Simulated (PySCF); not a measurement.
C2H9NOSi2

```xyz
15

C    -2.9715   -0.2609   -0.4046
N    -2.1411    0.8767   -0.1880
C    -0.8860    0.7831   -0.1797
Si    0.2411   -0.7337   -0.4288
O     1.7542   -0.1652   -0.3546
Si    3.1777    0.4848    0.0554
H    -3.5982   -0.0591   -1.2745
H    -2.4182   -1.1962   -0.5579
H    -3.6320   -0.3631    0.4577
H    -0.3734    1.7284   -0.0024
H     0.1186   -1.3205   -1.7631
H     0.0827   -1.7182    0.6436
H     3.8081   -0.4306    1.0041
H     3.9183    0.5937   -1.1986
H     2.9153    1.7888    0.6639
```

Geometry: GFN2-xTB.

Level of theory: CAM-B3LYP/def2-SVPD, SCF density, gas phase (PySCF).

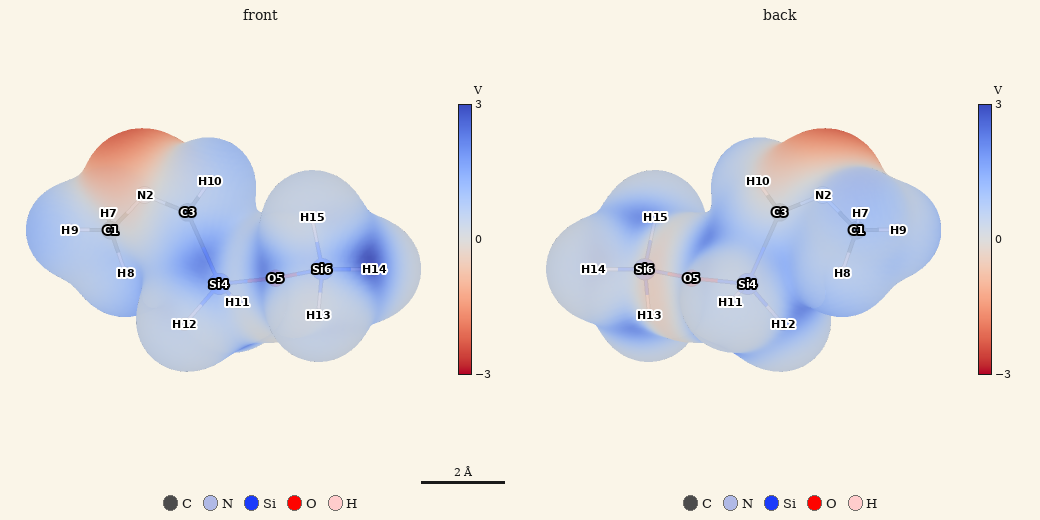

Figure 1. The electrostatic potential painted on the density surface at 0.004 e/bohr³, seen from the front and from behind; the colour scale runs from red (negative) to blue (positive).

### Which sites attract a positive test charge, and which a negative one?

A positive charge is drawn to the negative regions and a negative charge to the positive ones. The most negative region (about −2.0 V) lies over N2, the most positive (about +2.7 V) over Si6. N2 is a likely acceptor of a hydrogen bond.

### How polar is the molecule by this calculation?

Its dipole moment is 1.17 D.

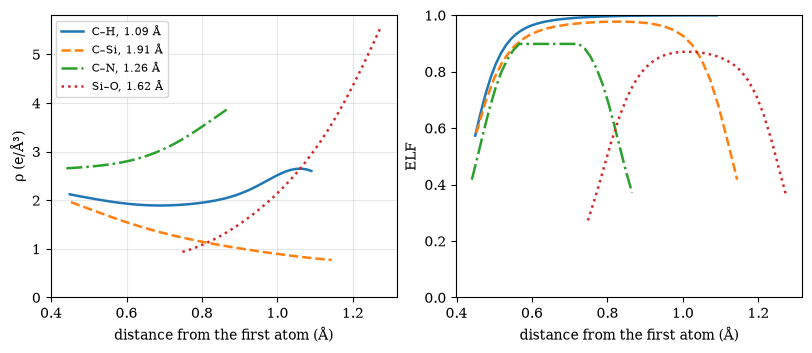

Figure 2. Electron density and ELF along straight lines between neighbouring atoms. The curves leave out the atomic cores.

### What kind of bonding do the profiles show?

C–H (1.09 Å): the density is about 2 e/Å³ at the midpoint; the ELF climbs to about 1 towards the hydrogen, as it does in any bond to H; an ordinary covalent bond to hydrogen.
C–Si (1.91 Å): the density is about 0.95 e/Å³ at the midpoint; the ELF peaks at about 1 between the atoms (localised, covalent bonding).
C–N (1.26 Å): ρ at the midpoint is about 2.9 e/Å³; the ELF peaks at about 0.90 between the atoms: a short, multiple covalent bond.
Si–O (1.62 Å): ρ is about 1.1 e/Å³ halfway; the ELF peaks at about 0.85 between the atoms (a polar covalent bond).

Timing: the TDDFT CAM-B3LYP/def2-SVPD run behind this (15 atoms in its input) took 1.7 min on one thread of AMD EPYC, with a peak memory of 0.92 GiB. The host was shared with other jobs.
